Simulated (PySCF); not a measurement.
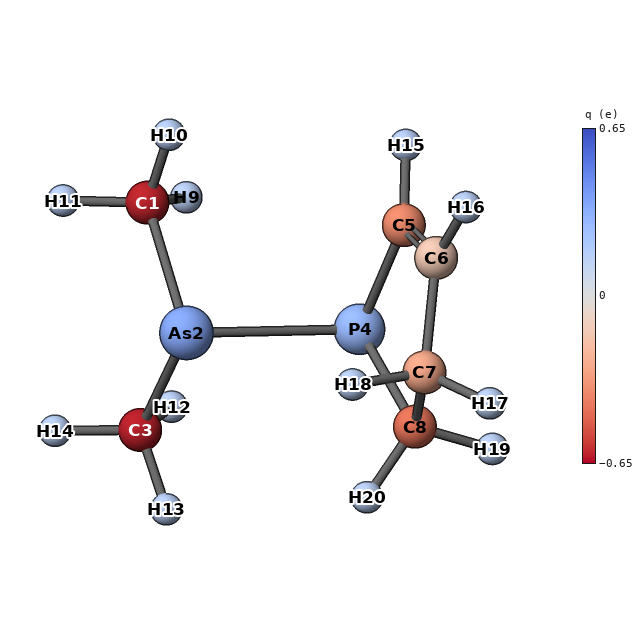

Atoms are coloured by their IAO charges. The geometry was computed by an optimisation with GFN2-xTB. No frequency run is at hand to confirm it as a minimum. Level of theory: PBE0/pcSseg-1, gas phase (PySCF 2.14.0).

Question: Which atom carries the highest charge (most positive or least negative)?

Answer: As2 (0.34 e).

Question: And the lowest?

Answer: C1, C3 (−0.61 e).

Give the IAO charges atom by atom.

```
atom  value (e)
  C1      −0.61
 As2       0.34
  C3      −0.61
  P4       0.28
  C5      −0.37
  C6      −0.13
  C7      −0.27
  C8      −0.43
  H9       0.15
 H10       0.15
 H11       0.15
 H12       0.15
 H13       0.15
 H14       0.15
 H15       0.16
 H16       0.15
 H17       0.15
 H18       0.15
 H19       0.15
 H20       0.14
```

The geometry is semi-empirical. Around As, P such bond lengths and angles can be off by a tenth of an ångström or more and by several degrees, and values that hang on the shape move with them.

Cost: the PBE0/pcSseg-1 NMR shielding run behind this (20 atoms in its input) took 2.3 min on one thread (processor not recorded).
